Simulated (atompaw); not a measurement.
**Pseudopotential generation for Mn**

Manganese (Mn, Z = 25), core [Ar], reference valence 3d5 4s1.75 4p0 (an ion of charge +0.25), valence charge 7. Computed at this level: PAW (atompaw) potential, LDA (PW92), scalar-relativistic, made with atompaw 4.2.0.5.

## Input
```
Mn 25
LDA-PW scalarrelativistic loggrid 1500 logderivrange -3 5 201
4 4 3 0 0 0
4 0 1.75
4 1 0
3 2 5
0 0 0
c
c
c
v
c
c
v
v
2
3.00 2.35 2.80 2.00
y
4.1
n
y
0.9
n
y
3.13
n
custom polynom vanderbiltortho sinc
3 1 troulliermartins
3.00
2.05
3.00
3.00
1.55
1.55
```

The lines that ask for output files, and the closing END, are left off the end of the input.

Hardware: 1 CPU thread, shared host.

Run as:
```bash
atompaw < Mn.input > Mn.log
```

## Log
```
 Completed calculations for Mn (AE)

 Exchange-correlation type: LDA, Perdew-Wang correlation

 Radial integration grid is logarithmic
 r0 =   3.3078265E-04 h =   8.2695663E-03   n =      1500 rmax =   8.0000000E+01

 Scalar relativistic calculation

 AEatom converged in  31 iterations
   nz     =  25.00
   delta  =       5.439942656222E-17

 All Electron Orbital energies:
  n  l      occupancy      energy
  1  0      2.0000000E+00 -4.7160732E+02
  2  0      2.0000000E+00 -5.4690586E+01
  3  0      2.0000000E+00 -6.4192112E+00
  4  0      1.7500000E+00 -5.0812385E-01
  2  1      6.0000000E+00 -4.6426835E+01
  3  1      6.0000000E+00 -4.1469983E+00
  4  1      0.0000000E+00 -2.0849836E-01
  3  2      5.0000000E+00 -6.5585037E-01

 Total energy
   Total                    :    -2312.17136188802669

 ---
 Completed calculations for Mn (SC)

 Exchange-correlation type: LDA, Perdew-Wang correlation

 Radial integration grid is logarithmic
 r0 =   3.3078265E-04 h =   8.2695663E-03   n =      1500 rmax =   8.0000000E+01

 Scalar relativistic calculation

 SCatom converged in   1 iterations
   nz     =  25.00
   delta  =       9.019639605882E-17

 Valence Electron Orbital energies:
  n  l      occupancy      energy
   4  0      1.7500000E+00 -5.0812385E-01
   4  1      0.0000000E+00 -2.0849836E-01
   3  2      5.0000000E+00 -6.5585037E-01

 Total energy
   Total                    :    -2312.17136188517588
   Valence                  :     -119.21713016983171

 PAW parameters:
       lmax =            2
         rc =    3.0008714927452780
        irc =         1103
   rc_shape =    2.3609296202587382
    rc_vloc =    2.8087475578055199
    rc_core =    2.0009837288953629
   Vloc: Norm-conserving Troullier-Martins with l= 3;e=   1.0000E+00
   Projector type: polynomial pseudization + Vanderbilt ortho.
   Sinc^2 compensation charge shape zeroed at   2.3609E+00

 Number of basis functions     6
 No.   n  nodes  l      Energy         Cp coeff         Occ
  1    4    3    0   -0.5081239E+00  0.7734840E+01  0.1750000E+01
  2  999    4    0    0.4100000E+01  0.1208455E+01  0.0000000E+00
  3    4    2    1   -0.2084984E+00  0.5824974E+03  0.0000000E+00
  4  999    3    1    0.9000000E+00  0.7609255E+01  0.0000000E+00
  5    3    0    2   -0.6558504E+00  0.5609515E+00  0.5000000E+01
  6  999    1    2    0.3130000E+01  0.3424313E+00  0.0000000E+00

 Eigenvalues of overlap operator (in the basis of projectors):
    1        8.41984249E-02
    2        2.15385079E-01
    3        5.29366882E-01
    4        1.04819599E+01
    5        3.40513264E+01
    6        6.51590865E+02

 Orbital leakage outside PAW augmentation regions
   orb  is_core?  %out_of_sphere
   1 0    T           0.00
   2 0    T           0.00
   3 0    T           0.00
   4 0    F          43.54
   2 1    T           0.00
   3 1    T           0.03
   4 1    F          71.38
   3 2    F           2.72

 Summary of PAW energies
   Total valence energy     :   -119.21713204371586
   Smooth energy            :     14.52876250406682
   One center               :   -133.74589454778268
   Smooth kinetic           :     18.20394752890871
   Vloc energy              :     -1.84781095925260
   Smooth exch-corr         :     -4.69707648725007
   One-center xc            :    -94.66160620904465
```

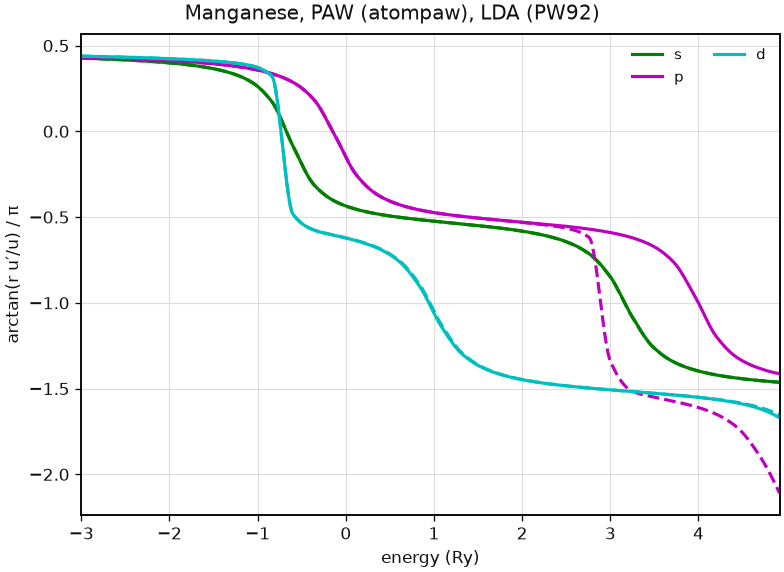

**Figure 1.** Unwrapped phase arctan(r u′/u) in units of π against energy, all-electron (solid) and pseudo (dashed); the pseudo phase is matched to the all-electron one at the reference energy. Here u = r R(r). A near-vertical step is a level narrower than the spacing of the points behind the curves.

- Range over which the phases agree within 0.05 rad: s: over the whole range drawn; p: up to about 2.6 Ry; d: up to about 4.9 Ry.
- First channel to depart above its reference energy: the p channel: its phase error passes 0.05 rad 2.8 Ry above its reference energy, against 5.5 Ry for d.
- Ghost states: Going away from the reference energies, the phases part by more than π/2 in: p at about 2.9 Ry (above its reference energy, pseudo phase lower). Such a step is either a state that only one of the two atoms has or an ordinary level shifted in energy. The separate test gives: no ghost state below the valence levels in the s, p, d, f channels.

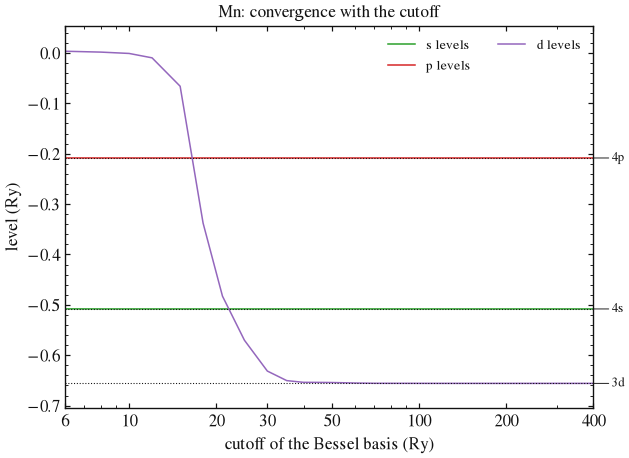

**Figure 2.** The pseudo-atom Hamiltonian at the reference potential is diagonalised in spherical Bessel functions (20 bohr box) up to the cutoff. Curves: the lowest levels of each channel that holds a bound state. Dotted lines: the all-electron valence levels.

- Ghost states: no ghost state below the valence levels in the s, p, d, f channels. The curves of the valence states settle on the dotted lines.
- All-electron valence levels: 4s: -0.51 Ry; 4p: -0.21 Ry; 3d: -0.66 Ry.

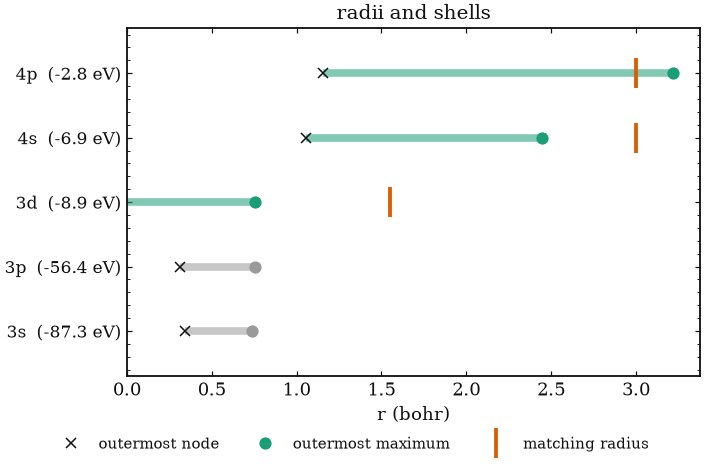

**Figure 3.** Outer shells of the all-electron reference atom: each bar runs from the outermost node (or the nucleus) to the outermost maximum of u(r); the tick is the radius chosen for the pseudo-wave. Shells without a tick have no pseudo-wave of their own. Levels, nodes and maxima are from ld1.x, scalar-relativistic.

- Radii against the shells: 3d: 1.55 bohr, outside the maximum; 4s: 3.00 bohr, outside the maximum; 4p: 3.00 bohr, between node and maximum.

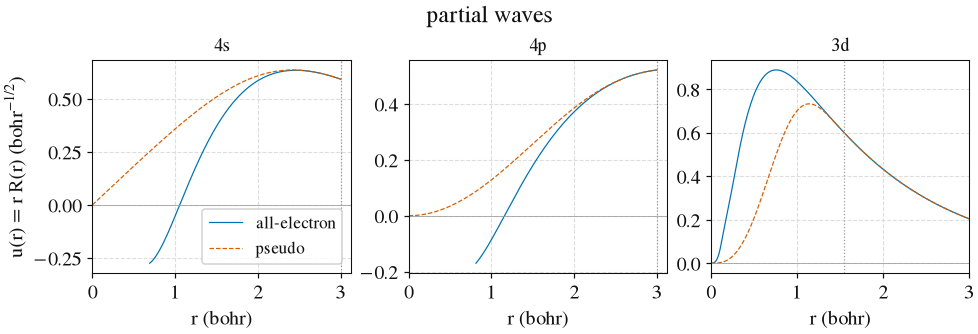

**Figure 4.** Pseudo-waves (dashed) against the all-electron radial functions (solid). Dotted lines mark the matching radii. The innermost oscillations of some all-electron curves aren't drawn. Pseudo-waves: 4s has no node; 4p has no node; 3d has no node.

## Key numbers

- outcome: generated
- cutoffs needed: 45 Ry and 70 Ry (the cutoffs, on a coarse ladder, from which the occupation-weighted sum of valence levels, in a spherical-Bessel basis at the reference potential, stays within 10 and 1 mRy of its value at 400 Ry); ghost states and empty shells don't enter this sum
- ghost test: no ghost state below the valence levels in the s, p, d, f channels (spherical-Bessel basis up to 400 Ry, 20 bohr box)
- lowest eigenvalue of the overlap operator S in a Bessel basis (separate test): 0.38 (p channel)
- overlap eigenvalues printed by atompaw (projector basis): 0.0842, 0.215, 0.529, 10.5, 34.1, 652
- share of each valence orbital outside the PAW sphere: 4s 44 %, 4p 71 %, 3d 3 %
- range over which the phases arctan(r u′/u) at the test radius agree within 0.05 rad (a looser test near the poles than one of phase shifts): s: over the whole range computed; p: up to about 2.6 Ry; d: up to about 4.9 Ry
- valence energy, all-electron and PAW: −119.2171 and −119.2171 Ry
- wall time: 1.9 s
